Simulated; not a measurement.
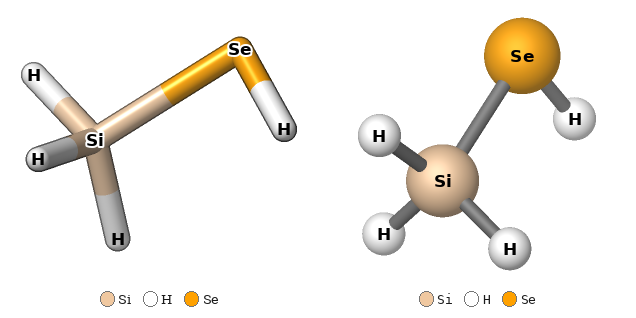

The same structure drawn twice, from different directions.

Computed geometry: PBE0-D4/def2-TZVP optimisation.

What does the picture show?

Formula H4SeSi. Coordination: 1 Si tetrahedral; 1 Se bent.

More results for the same structure follow; atom numbers are the same in all pictures, views and colours differ.

## Electronic properties

Properties computed with RKS PBE0-D4/def2-TZVPP.

**Estimate the HOMO energy (Kohn–Sham orbital).**

−7.11 eV.

**Give the LUMO energy (Kohn–Sham orbital) at this level.**

−0.11 eV.

## Thermal motion

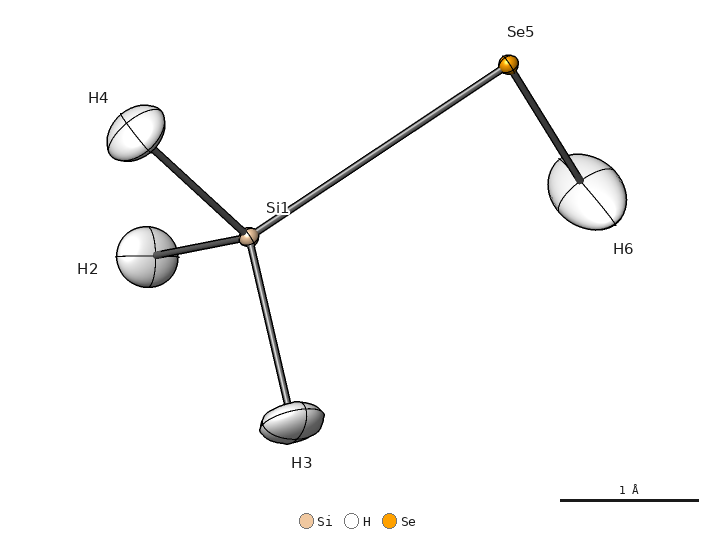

Displacement ellipsoids at the 50 % level, from the internal vibrations of the free molecule (harmonic, no overall translation or rotation; no half-axis is drawn under 0.075 Å). Vibrations computed with RKS PBE0-D4/def2-TZVP. Temperature: 100 K.

**Which atom moves most?**

H6, with U_eq = 0.0390 Å².

**Does H6 move more along its bond or across it?**

Across it: the root-mean-square amplitude is 0.082 Å along the bond and up to 0.289 Å across, since bending and torsion are softer than stretching.

Give the displacement parameters, one line for each set of equivalent atoms. Atoms whose distances differ by more than 0.02 Å in this geometry are listed apart.

```json
{"atom": "Si1", "U_eq (Å²)": "0.00042", "rms amplitudes (Å)": "0.010, 0.011, 0.032"}
{"atom": "H2", "U_eq (Å²)": "0.0179", "rms amplitudes (Å)": "0.086, 0.142, 0.161"}
{"atom": "H3", "U_eq (Å²)": "0.0178", "rms amplitudes (Å)": "0.086, 0.143, 0.160"}
{"atom": "H4", "U_eq (Å²)": "0.0179", "rms amplitudes (Å)": "0.085, 0.147, 0.158"}
{"atom": "Se5", "U_eq (Å²)": "0.00006", "rms amplitudes (Å)": "0.002, 0.004, 0.012"}
{"atom": "H6", "U_eq (Å²)": "0.0390", "rms amplitudes (Å)": "0.082, 0.162, 0.289"}
```

## Dipole moment

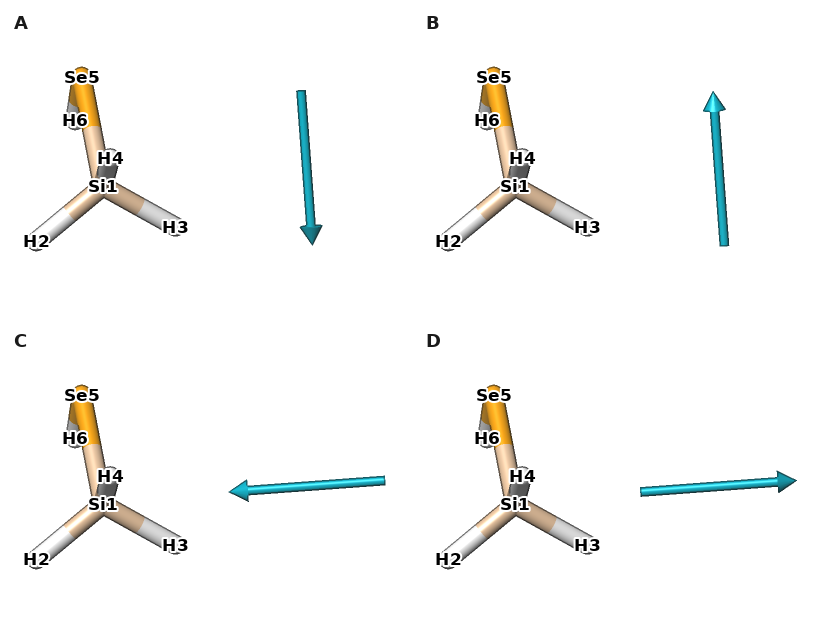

The same molecule four times, each with an arrow. Level of theory: RKS PBE0-D4/def2-TZVP.

**Which arrow points along the dipole moment, from the negative to the positive end?**

A. The dipole moment is 0.89 D; it points from the side of Se5 to the side of H2, H3 (the outermost atoms at the two ends).

Wall-clock times with 6 atoms in the input: PBE0-D4/def2-TZVPP, 1.7 s; PBE0-D4/def2-TZVP relaxation, 8.6 s; PBE0-D4/def2-TZVP vibrational analysis, 42 s. They ran on 4 threads of virtual AMD Turin. Launch command: `dft run in.yaml --threads 4 --pin off --events-out ev --progress --plain --max-ram 9574MiB`. This isn't a like-for-like benchmark. The hosts were shared, so the times are rough. The program was a development build.
